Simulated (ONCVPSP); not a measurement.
Pseudopotential generation, with input and output: Zr

- system: zirconium (Zr, Z = 40), core [Ar] 3d10, reference valence 4s2 4p6 4d2 5s2, valence charge 12.
- method: ONCV potential, LDA (Perdew-Zunger), scalar-relativistic, made with ONCVPSP 4.0.1

### Input
```
# ATOM AND REFERENCE CONFIGURATION
# atsym  z   nc   nv     iexc    psfile
  Zr 40.00    6    4        3      upf
#
#   n    l    f
    1    0    2.00
    2    0    2.00
    2    1    6.00
    3    0    2.00
    3    1    6.00
    3    2   10.00
    4    0    2.00
    4    1    6.00
    4    2    2.00
    5    0    2.00
#
# PSEUDOPOTENTIAL AND OPTIMIZATION
# lmax
    2
#
#   l,   rc,      ep,       ncon, nbas, qcut
    0    2.10    0.00    3    6    4.60
    1    1.45    0.00    4    7    5.90
    2    0.55    0.00    3    7   19.20
#
# LOCAL POTENTIAL
# lloc, lpopt,  rc(5),   dvloc0
    4    4    0.40    0.00
#
# VANDERBILT-KLEINMAN-BYLANDER PROJECTORs
# l, nproj, debl
    0    2    0.40
    1    2    1.50
    2    2    0.70
#
# MODEL CORE CHARGE
# icmod, fcfact, rcfact
    1    0.65    0.00
#
# LOG DERIVATIVE ANALYSIS
# epsh1, epsh2, depsh
   -4.00    5.00    0.02
#
# OUTPUT GRID
# rlmax, drl
    6.00    0.01
#
# TEST CONFIGURATIONS
# ncnf
    4
# nvcnf
#   n    l    f
    4
    4    0    2.00
    4    1    6.00
    4    2    2.00
    5    0    1.00
#
    4
    4    0    2.00
    4    1    6.00
    4    2    2.00
    5    0    0.00
#
    4
    4    0    2.00
    4    1    6.00
    4    2    1.00
    5    0    0.00
#
    4
    4    0    1.00
    4    1    6.00
    4    2    2.00
    5    0    2.00
#
```

Hardware: 1 CPU thread, shared host.

Command:
```bash
oncvpsp.x < Zr.dat > Zr.out
```

### Output (extracts)
```
ONCVPSP  (Optimized Norm-Conservinng Vanderbilt PSeudopotential)
scalar-relativistic version 4.0.1

#   n    l    f        energy (Ha)
    1    0    2.00    -6.5410611E+02
    2    0    2.00    -9.0653399E+01
    2    1    6.00    -8.0905806E+01
    3    0    2.00    -1.4833408E+01
    3    1    6.00    -1.1658343E+01
    3    2   10.00    -6.4291576E+00
    4    0    2.00    -2.0032793E+00
    4    1    6.00    -1.1943672E+00
    4    2    2.00    -1.3732378E-01
    5    0    2.00    -1.6887779E-01

Reference configufation results
  iterations    24
  all-electron total energy (Ha)   -3.59459654D+03

Begin loop to  construct optimized pseudo wave functions
and semi-local pseudopoentials for all angular momenta

Calculating optimized projector #   1

 for l=   0

    Fraction of norm inside rc  0.966756
    Optimizing pswf for qcut=   4.61 a_B^-1,  ecut=  10.62 Ha
    Residual kinetic energy error=  2.41D-05 Ha

    Energy error per electron        Cutoff
         Ha          eV             Ha
         0.01000     0.27211        3.53
         0.00100     0.02721        4.93
         0.00010     0.00272        8.65
         0.00001     0.00027       21.64

Calculating optimized projector #   2

 for l=   0

    Fraction of norm inside rc  0.080158
    Optimizing pswf for qcut=   4.61 a_B^-1,  ecut=  10.62 Ha
    Residual kinetic energy error=  6.22D-05 Ha

    Energy error per electron        Cutoff
         Ha          eV             Ha
         0.01000     0.27211        2.94
         0.00100     0.02721        4.45
         0.00010     0.00272        9.93
         0.00001     0.00027       25.84

   Wellstate for l =  1  n =  5
     eigenvalue =   0.3056
     asymptotic potential =   0.8056
     half-point radius =  3.6326

Calculating optimized projector #   1

 for l=   1

    Fraction of norm inside rc  0.617142
    Optimizing pswf for qcut=   5.90 a_B^-1,  ecut=  17.41 Ha
    Residual kinetic energy error=  2.16D-03 Ha

    Energy error per electron        Cutoff
         Ha          eV             Ha
         0.01000     0.27211        7.77
         0.00100     0.02721       29.66
         0.00010     0.00272       65.19
         0.00001     0.00027       76.81

Calculating optimized projector #   2

 for l=   1

    Fraction of norm inside rc  0.097158
    Optimizing pswf for qcut=   5.90 a_B^-1,  ecut=  17.41 Ha
    Residual kinetic energy error=  9.06D-04 Ha

    Energy error per electron        Cutoff
         Ha          eV             Ha
         0.01000     0.27211        6.82
         0.00100     0.02721       16.95
         0.00010     0.00272       35.65
         0.00001     0.00027       66.21

   Wellstate for l =  2  n =  5
     eigenvalue =   0.5627
     asymptotic potential =   1.0627
     half-point radius =  5.0190

Calculating optimized projector #   1

 for l=   2

    Fraction of norm inside rc  0.023457
    Optimizing pswf for qcut=  19.19 a_B^-1,  ecut= 184.16 Ha
    Residual kinetic energy error=  1.66D-03 Ha

    Energy error per electron        Cutoff
         Ha          eV             Ha
         0.01000     0.27211      152.74
         0.00100     0.02721      208.92
         0.00010     0.00272      656.06
         0.00001     0.00027     1162.52

Calculating optimized projector #   2

 for l=   2

    Fraction of norm inside rc  0.011659
    Optimizing pswf for qcut=  19.19 a_B^-1,  ecut= 184.16 Ha
    Residual kinetic energy error=  8.39D-04 Ha

    Energy error per electron        Cutoff
         Ha          eV             Ha
         0.01000     0.27211      143.70
         0.00100     0.02721      181.82
         0.00010     0.00272      569.70
         0.00001     0.00027     1125.20

Construct Vanderbilt / Kleinmman-Bylander projectors

B matrix Hermiticity error, ll=   0
   1   2    1.3845E-04

  Orthonormal projector coefficients  2.8911E+01  1.0465E+00

B matrix Hermiticity error, ll=   1
   1   2    1.5765E-04

  Orthonormal projector coefficients  1.9435E+01  1.7435E+00

B matrix Hermiticity error, ll=   2
   1   2    2.6479E-05

  Orthonormal projector coefficients -3.1034E+02 -1.8598E+01
oncvpsp: lschvkbb ERROR   3   2 100
```

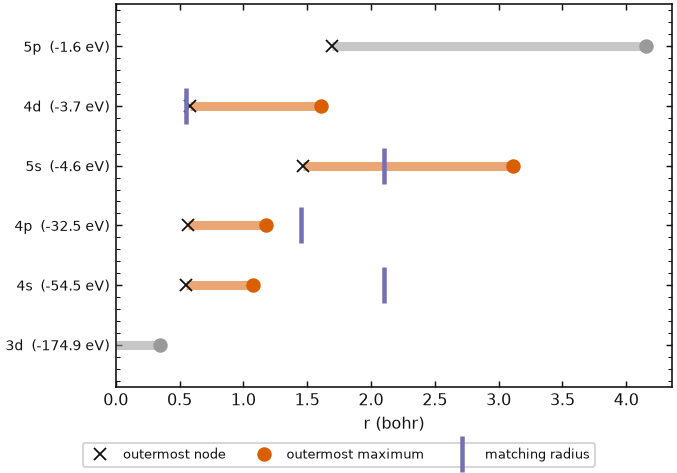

*Outer shells of the all-electron reference atom: each bar runs from the outermost node (or the nucleus) to the outermost maximum of u(r); the tick is the radius chosen for the pseudo-wave. Shells without a tick have no pseudo-wave of their own. Levels, nodes and maxima are from ld1.x, scalar-relativistic.*

- Radii against the shells: 4s: 2.10 bohr, outside the maximum; 4p: 1.45 bohr, outside the maximum; 5s: 2.10 bohr, between node and maximum; 4d: 0.55 bohr, inside the outermost node.

### Outcome

| quantity | value |
| --- | --- |
| outcome | ended with an error |
| wall time | 1.5 s |

### Diagnosis

The generator stopped with the message “oncvpsp: lschvkbb ERROR 3 2 100”. In words: the bound-state solver with the separable projectors failed. The 4d radius (0.550 bohr) lies inside the outermost all-electron node (0.581 bohr). It was at work on the d channel when it stopped.
